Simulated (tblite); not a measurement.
## C$_{3}$H$_{6}$ClPSi: geometry relaxation

System: C$_{3}$H$_{6}$ClPSi, SMILES CC#C[Si@H](P)Cl.
Method: GFN2-xTB geometry optimisation, gas phase (tblite 0.8.0).

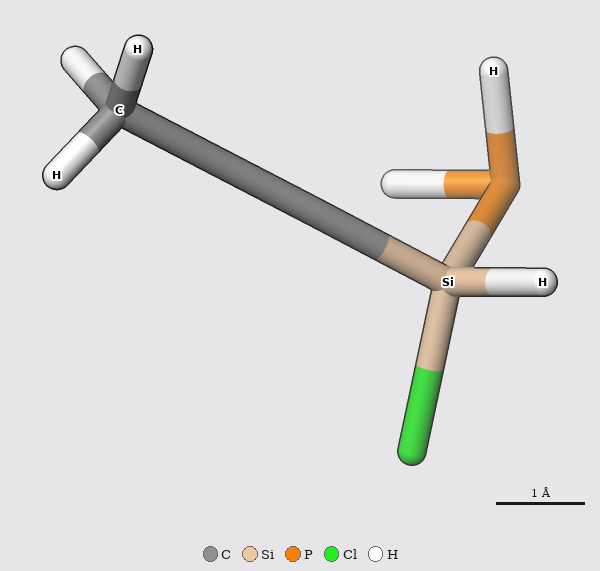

Fig. 1: The structure as given in the input (stick view, seen at a tilt).

### Input
```
{"job": {"xc": "GFN2-xTB", "basis": "xTB", "kind": "relax"}, "charge": 0, "multiplicity": 1}
C     -2.517800    -0.906700    -0.163200
C     -1.092000    -0.654900    -0.067300
C      0.104300    -0.464100     0.027600
Si     1.930100    -0.138200     0.136700
P      2.240500     2.039300     0.318600
Cl     2.850000    -0.824000    -1.551900
H     -2.731300    -1.721200    -0.860200
H     -3.040400    -0.007900    -0.521800
H     -2.942700    -1.172500     0.813100
H      2.533300    -0.831900     1.317800
H      1.412000     2.407500    -0.776500
H      1.255200     2.273900     1.301000
```

The first line tells a small driver script what to run in tblite; the rest is the geometry in Å.

Run on 1 CPU thread, shared host.

Launch command:
```bash
OMP_NUM_THREADS=1 python <driver script> task.json out
```

### What the program printed
```
step      E/eV     max force
  0    -496.69621    1.044
  1    -496.72635    1.482
  2    -496.74567    0.967
  3    -496.75746    0.268
  4    -496.76305    0.236
  5    -496.77145    0.393
  6    -496.77403    0.220
  7    -496.77485    0.068
  8    -496.77519    0.068
  9    -496.77562    0.092
 10    -496.77610    0.090
 11    -496.77666    0.067
 12    -496.77710    0.069
 13    -496.77735    0.067
 14    -496.77749    0.043
 15    -496.77760    0.027
 16    -496.77770    0.022
 17    -496.77777    0.020
 18    -496.77782    0.019
 19    -496.77788    0.025
 20    -496.77795    0.027
 21    -496.77801    0.025
 22    -496.77805    0.018
 23    -496.77809    0.019
 24    -496.77814    0.027
 25    -496.77819    0.028
 26    -496.77824    0.020
 27    -496.77827    0.013
 28    -496.77829    0.014
 29    -496.77832    0.018
 30    -496.77835    0.021
 31    -496.77838    0.020
 32    -496.77842    0.018
 33    -496.77846    0.018
 34    -496.77851    0.020
 35    -496.77855    0.022
 36    -496.77859    0.017
 37    -496.77862    0.020
 38    -496.77866    0.021
 39    -496.77870    0.026
 40    -496.77877    0.035
 41    -496.77883    0.029
 42    -496.77889    0.017
 43    -496.77894    0.019
 44    -496.77901    0.027
 45    -496.77910    0.039
 46    -496.77919    0.035
 47    -496.77924    0.017
 48    -496.77925    0.008
 49    -496.77926    0.007
 50    -496.77926    0.008
 51    -496.77927    0.007
 52    -496.77927    0.005
 53    -496.77928    0.003
 54    -496.77928    0.003
 55    -496.77928    0.004
 56    -496.77928    0.006
 57    -496.77928    0.005
 58    -496.77929    0.003
 59    -496.77929    0.004
 60    -496.77929    0.005
 61    -496.77929    0.007
 62    -496.77930    0.005
 63    -496.77930    0.003
 64    -496.68339    1.646
 65    -496.68762    4.335
 66    -496.76872    0.640
 67    -496.77544    0.215
 68    -496.77803    0.136
 69    -496.77851    0.074
 70    -496.77883    0.059
 71    -496.77895    0.054
 72    -496.77904    0.020
 73    -496.77907    0.018
 74    -496.77910    0.019
 75    -496.77912    0.022
 76    -496.77913    0.013
 77    -496.77914    0.010
 78    -496.77915    0.010
 79    -496.77916    0.015
 80    -496.77917    0.014
 81    -496.77918    0.006
 82    -496.77918    0.004
 83    -496.77918    0.004
 84    -496.77918    0.006
 85    -496.77919    0.005
 86    -496.77919    0.002
```

### Trajectory as extended XYZ (Å, eV, eV/Å), 12 frames, from step=0 to step=86
```
12
Properties=species:S:1:pos:R:3:forces:R:3 step=0 energy=-496.69621
C    -2.5178   -0.9067   -0.1632   -0.1750   0.2290   0.0160
C    -1.0920   -0.6549   -0.0673    0.5000  -0.0190   0.0840
C     0.1043   -0.4641    0.0276   -0.6310  -0.3080  -0.0710
Si    1.9301   -0.1382    0.1367   -0.2510  -0.7900   0.2330
P     2.2405    2.0393    0.3186   -0.2110   1.0140  -0.1290
Cl    2.8500   -0.8240   -1.5519   -0.1050   0.0820   0.1750
H    -2.7313   -1.7212   -0.8602    0.1700   0.0680   0.0570
H    -3.0404   -0.0079   -0.5218    0.2000  -0.1830   0.0780
H    -2.9427   -1.1725    0.8131    0.2370   0.0580  -0.1530
H     2.5333   -0.8319    1.3178   -0.2460   0.2160  -0.4200
H     1.4120    2.4075   -0.7765    0.2700  -0.1890   0.5780
H     1.2552    2.2739    1.3010    0.2430  -0.1790  -0.4490
12
Properties=species:S:1:pos:R:3:forces:R:3 step=7 energy=-496.77485
C    -2.5190   -0.8992   -0.1642    0.0050  -0.0130   0.0060
C    -1.0989   -0.6677   -0.0625    0.0180   0.0020  -0.0100
C     0.0935   -0.5057    0.0260    0.0410  -0.0380   0.0130
Si    1.8999   -0.1416    0.1429    0.0340   0.0090   0.0110
P     2.2631    2.0767    0.3147   -0.0400  -0.0040  -0.0200
Cl    2.8316   -0.8150   -1.5287   -0.0260   0.0080  -0.0210
H    -2.7078   -1.7163   -0.8592   -0.0190  -0.0070  -0.0160
H    -3.0248   -0.0027   -0.5218    0.0200  -0.0010   0.0030
H    -2.9172   -1.1672    0.8136   -0.0210   0.0030   0.0130
H     2.5059   -0.8210    1.2897   -0.0660   0.0080   0.0130
H     1.4123    2.3993   -0.7302    0.0260   0.0300  -0.0050
H     1.2626    2.2596    1.2538    0.0280   0.0030   0.0140
12
Properties=species:S:1:pos:R:3:forces:R:3 step=15 energy=-496.77760
C    -2.5142   -0.9024   -0.1635   -0.0140  -0.0080  -0.0020
C    -1.0932   -0.6781   -0.0627    0.0020  -0.0170   0.0030
C     0.1003   -0.5274    0.0300   -0.0010   0.0150  -0.0070
Si    1.9005   -0.1390    0.1409    0.0130   0.0050   0.0100
P     2.2652    2.0802    0.3095   -0.0150  -0.0210  -0.0070
Cl    2.8184   -0.8098   -1.5388   -0.0020   0.0040   0.0010
H    -2.7113   -1.7157   -0.8605   -0.0090  -0.0150  -0.0100
H    -3.0116   -0.0014   -0.5204    0.0040   0.0180  -0.0070
H    -2.9178   -1.1658    0.8133   -0.0060  -0.0080   0.0140
H     2.4761   -0.8189    1.3026   -0.0020   0.0130  -0.0040
H     1.4165    2.4162   -0.7336    0.0110   0.0050   0.0160
H     1.2724    2.2615    1.2573    0.0170   0.0100  -0.0060
12
Properties=species:S:1:pos:R:3:forces:R:3 step=23 energy=-496.77809
C    -2.5160   -0.9076   -0.1636   -0.0100  -0.0010  -0.0040
C    -1.0941   -0.6896   -0.0625    0.0030  -0.0020   0.0000
C     0.0977   -0.5252    0.0265   -0.0040  -0.0090   0.0020
Si    1.8978   -0.1392    0.1406    0.0090   0.0160   0.0060
P     2.2704    2.0771    0.3074    0.0000   0.0110  -0.0010
Cl    2.8153   -0.8069   -1.5396    0.0040  -0.0060  -0.0030
H    -2.7197   -1.7184   -0.8619   -0.0020  -0.0090  -0.0020
H    -3.0032   -0.0009   -0.5204   -0.0160   0.0080  -0.0040
H    -2.9219   -1.1681    0.8132   -0.0030  -0.0060   0.0040
H     2.4720   -0.8126    1.3062    0.0010  -0.0010  -0.0040
H     1.4201    2.4230   -0.7299    0.0080  -0.0020  -0.0020
H     1.2830    2.2679    1.2578    0.0120   0.0020   0.0080
12
Properties=species:S:1:pos:R:3:forces:R:3 step=31 energy=-496.77838
C    -2.5199   -0.9118   -0.1652   -0.0030  -0.0050   0.0020
C    -1.0968   -0.6963   -0.0636   -0.0120   0.0130  -0.0060
C     0.0946   -0.5277    0.0261   -0.0040   0.0020   0.0010
Si    1.8944   -0.1348    0.1401   -0.0070   0.0050   0.0120
P     2.2787    2.0795    0.3056   -0.0020  -0.0010  -0.0050
Cl    2.8142   -0.8070   -1.5363    0.0070  -0.0070  -0.0170
H    -2.7268   -1.7227   -0.8627    0.0080  -0.0010  -0.0040
H    -3.0072   -0.0040   -0.5213    0.0030  -0.0090   0.0020
H    -2.9263   -1.1726    0.8116    0.0020   0.0000   0.0030
H     2.4708   -0.8075    1.3046    0.0000  -0.0050   0.0090
H     1.4259    2.4284   -0.7288    0.0020   0.0040   0.0090
H     1.2997    2.2760    1.2639    0.0070   0.0020  -0.0050
12
Properties=species:S:1:pos:R:3:forces:R:3 step=39 energy=-496.77870
C    -2.5253   -0.9181   -0.1672    0.0100   0.0050   0.0000
C    -1.1033   -0.6924   -0.0666   -0.0030  -0.0060   0.0050
C     0.0880   -0.5251    0.0274    0.0070   0.0150  -0.0050
Si    1.8891   -0.1340    0.1405   -0.0110   0.0190   0.0140
P     2.2919    2.0788    0.3000   -0.0080  -0.0040  -0.0040
Cl    2.8103   -0.8093   -1.5349   -0.0020  -0.0080  -0.0090
H    -2.7253   -1.7307   -0.8655    0.0030   0.0070   0.0100
H    -3.0189   -0.0137   -0.5233    0.0000  -0.0120   0.0020
H    -2.9283   -1.1811    0.8108    0.0020  -0.0020  -0.0140
H     2.4654   -0.8052    1.3069   -0.0090  -0.0010  -0.0030
H     1.4309    2.4409   -0.7231    0.0050  -0.0080   0.0030
H     1.3265    2.2891    1.2689    0.0070  -0.0070   0.0010
12
Properties=species:S:1:pos:R:3:forces:R:3 step=46 energy=-496.77919
C    -2.5296   -0.9300   -0.1701   -0.0060   0.0040  -0.0010
C    -1.1112   -0.6858   -0.0667   -0.0160  -0.0010  -0.0030
C     0.0776   -0.5015    0.0247    0.0080   0.0050   0.0080
Si    1.8806   -0.1230    0.1427    0.0040  -0.0210  -0.0280
P     2.3169    2.0810    0.2894    0.0160   0.0150   0.0060
Cl    2.7922   -0.8178   -1.5333   -0.0100   0.0030   0.0160
H    -2.7163   -1.7450   -0.8687    0.0040  -0.0040   0.0000
H    -3.0374   -0.0342   -0.5274    0.0080   0.0000   0.0020
H    -2.9318   -1.1998    0.8061    0.0040  -0.0010  -0.0030
H     2.4432   -0.8027    1.3107   -0.0010   0.0040   0.0000
H     1.4390    2.4544   -0.7140   -0.0070  -0.0040  -0.0040
H     1.3781    2.3037    1.2806   -0.0060   0.0010   0.0070
12
Properties=species:S:1:pos:R:3:forces:R:3 step=54 energy=-496.77928
C    -2.5300   -0.9313   -0.1708    0.0000   0.0000   0.0000
C    -1.1123   -0.6837   -0.0670   -0.0010  -0.0010   0.0010
C     0.0760   -0.4966    0.0264    0.0010   0.0000   0.0000
Si    1.8799   -0.1221    0.1408    0.0010  -0.0010  -0.0010
P     2.3203    2.0822    0.2890    0.0010   0.0010   0.0000
Cl    2.7889   -0.8209   -1.5331   -0.0020  -0.0020   0.0010
H    -2.7137   -1.7472   -0.8691    0.0000   0.0020  -0.0020
H    -3.0389   -0.0362   -0.5279    0.0000  -0.0020  -0.0010
H    -2.9313   -1.2024    0.8052    0.0010   0.0010   0.0000
H     2.4400   -0.8011    1.3103    0.0020   0.0010   0.0010
H     1.4391    2.4540   -0.7126   -0.0010   0.0020   0.0000
H     1.3833    2.3047    1.2827    0.0000  -0.0010   0.0000
12
Properties=species:S:1:pos:R:3:forces:R:3 step=62 energy=-496.77930
C    -2.5296   -0.9311   -0.1715    0.0010  -0.0010   0.0000
C    -1.1121   -0.6834   -0.0669    0.0050   0.0010   0.0010
C     0.0762   -0.4966    0.0278   -0.0040  -0.0010   0.0000
Si    1.8802   -0.1221    0.1407    0.0010   0.0020   0.0010
P     2.3201    2.0828    0.2884   -0.0030  -0.0020   0.0010
Cl    2.7853   -0.8252   -1.5333    0.0000   0.0000   0.0000
H    -2.7131   -1.7467   -0.8702    0.0000   0.0000  -0.0010
H    -3.0388   -0.0363   -0.5285    0.0000   0.0030  -0.0010
H    -2.9311   -1.2025    0.8043   -0.0020  -0.0010   0.0020
H     2.4429   -0.7982    1.3107    0.0000   0.0000   0.0000
H     1.4371    2.4556   -0.7112   -0.0010   0.0000  -0.0010
H     1.3840    2.3031    1.2836    0.0030   0.0000  -0.0010
12
Properties=species:S:1:pos:R:3:forces:R:3 step=70 energy=-496.77883
C    -2.5267   -0.9304   -0.1741   -0.0190  -0.0020  -0.0010
C    -1.1105   -0.6840   -0.0730   -0.0120  -0.0080   0.0100
C     0.0772   -0.4999    0.0251    0.0300   0.0110  -0.0050
Si    1.8784   -0.1234    0.1360    0.0580   0.0060   0.0100
P     2.3184    2.0809    0.2961   -0.0050  -0.0100  -0.0080
Cl    2.7791   -0.8214   -1.5430    0.0020   0.0050   0.0060
H    -2.7012   -1.9025   -0.6334   -0.0160  -0.0050  -0.0080
H    -2.9927   -0.1576   -0.7841   -0.0240  -0.0020  -0.0060
H    -2.9737   -0.9198    0.8193   -0.0220  -0.0010   0.0030
H     2.4395   -0.8034    1.3046    0.0080  -0.0020  -0.0030
H     1.4355    2.4560   -0.7029   -0.0010   0.0060   0.0040
H     1.3816    2.2938    1.2922    0.0010   0.0020  -0.0030
12
Properties=species:S:1:pos:R:3:forces:R:3 step=78 energy=-496.77915
C    -2.5281   -0.9306   -0.1738    0.0000   0.0000   0.0000
C    -1.1102   -0.6845   -0.0707   -0.0060   0.0000   0.0010
C     0.0781   -0.4979    0.0238   -0.0030  -0.0010   0.0020
Si    1.8819   -0.1239    0.1373    0.0070   0.0020   0.0000
P     2.3190    2.0814    0.2950   -0.0040  -0.0090  -0.0020
Cl    2.7822   -0.8206   -1.5426    0.0010   0.0040   0.0090
H    -2.7042   -1.9023   -0.6342    0.0020   0.0000   0.0010
H    -2.9962   -0.1589   -0.7843    0.0010   0.0020  -0.0010
H    -2.9787   -0.9203    0.8183   -0.0020  -0.0010  -0.0010
H     2.4440   -0.8050    1.3052    0.0010   0.0030  -0.0090
H     1.4347    2.4570   -0.7026    0.0010  -0.0010   0.0010
H     1.3824    2.2940    1.2913    0.0030   0.0020   0.0010
12
Properties=species:S:1:pos:R:3:forces:R:3 step=86 energy=-496.77919
C    -2.5291   -0.9305   -0.1738    0.0000  -0.0010   0.0010
C    -1.1113   -0.6845   -0.0692    0.0010   0.0020  -0.0010
C     0.0772   -0.4985    0.0247    0.0010  -0.0010   0.0010
Si    1.8813   -0.1240    0.1371   -0.0010   0.0000   0.0020
P     2.3188    2.0805    0.2941    0.0000  -0.0010  -0.0010
Cl    2.7851   -0.8194   -1.5408    0.0000   0.0000  -0.0010
H    -2.7041   -1.9022   -0.6345   -0.0010   0.0000  -0.0010
H    -2.9966   -0.1586   -0.7847    0.0020   0.0000   0.0010
H    -2.9809   -0.9208    0.8178   -0.0020   0.0000   0.0000
H     2.4463   -0.8051    1.3031   -0.0010   0.0000   0.0000
H     1.4342    2.4566   -0.7028   -0.0020   0.0000   0.0000
H     1.3840    2.2949    1.2916    0.0010   0.0010   0.0000
```

### Key numbers

```tsv
quantity	value
outcome	converged
total energy	−496.7792 eV
peak memory	0.18 GiB
```

Run time: the GFN2-xTB geometry optimisation behind this (12 atoms in its input) took 0.41 s of wall time on one thread of AMD EPYC. The machine was shared with other jobs.
